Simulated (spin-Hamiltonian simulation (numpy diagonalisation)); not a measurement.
# Zero-field µSR signal of a muon near ¹⁹F

Without an applied field, a muon's spin precesses in the fields of nearby nuclear moments. The curve is computed for a muon at rest with two ¹⁹F nuclei 1.07 Å away that it sees at an angle of 116°, averaged over a powder.

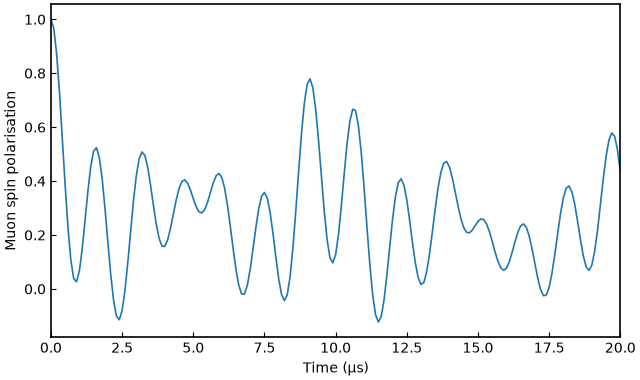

The polarisation first falls to 0.03 at 0.9 µs. The beat pattern contains several frequencies, the strongest near 0.66 and 0.56 MHz. They scale with the dipolar frequency (μ₀/4π) h γ_μ γ_n / r³, 0.291 MHz for the ¹⁹F nuclei, and so with 1/r³: the signal measures the distance to them. For this arrangement of nuclei a share of 0.31 doesn't oscillate. The whole curve is multiplied by a slow Gaussian damping (0.05 µs⁻¹) that stands for all other nuclei, so it tends to zero at long times.
